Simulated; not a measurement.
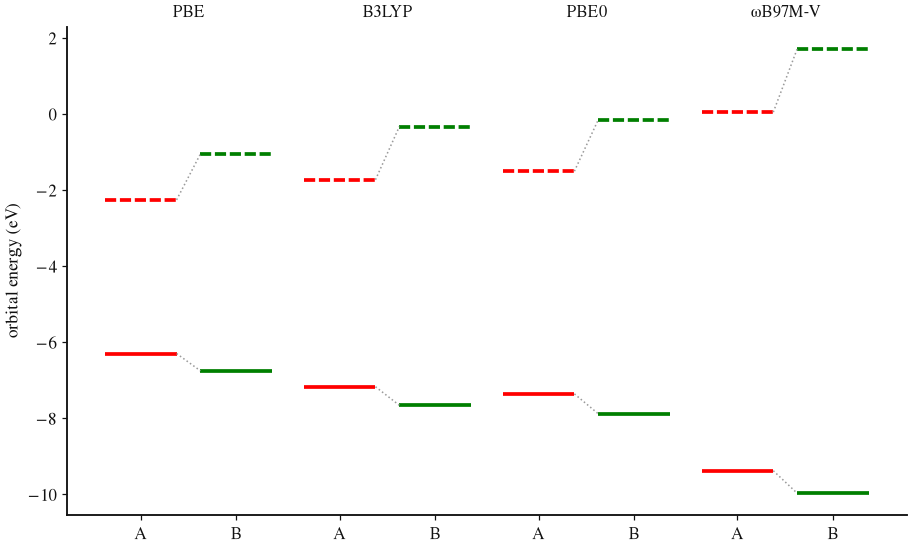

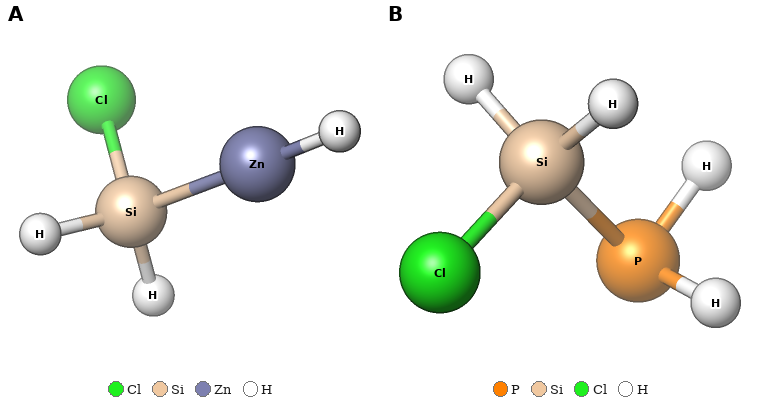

One change: A, ZnSiH₃Cl (SMILES Cl[SiH2][ZnH]), becomes B, SiPH₄Cl (SMILES P[SiH2]Cl). ZnH on Si is replaced by PH₂. HOMO (solid) and LUMO (dashed) computed in def2-TZVPP at PBE0-D4/def2-TZVP geometries, both minima by their frequencies, gas phase. Empty levels above zero depend strongly on the basis.

**What does the change do to HOMO and LUMO?**

PBE: the HOMO falls by 0.45 eV, the LUMO rises by 1.21 eV, and the separation goes from 4.04 to 5.70 eV. B3LYP: the HOMO falls by 0.49 eV, the LUMO rises by 1.40 eV, and the separation goes from 5.44 to 7.33 eV. PBE0: the HOMO falls by 0.52 eV, the LUMO rises by 1.35 eV, and the separation goes from 5.85 to 7.73 eV. ωB97M-V: the HOMO falls by 0.59 eV, the LUMO rises by 1.66 eV, and the separation goes from 9.43 to 11.68 eV.

**Do the functionals agree on the effect?**

They agree on the direction for both levels; the HOMO shift lies between −0.59 and −0.45 eV and the LUMO shift between 1.21 and 1.66 eV, while the separations themselves differ by up to 6.0 eV between functionals.
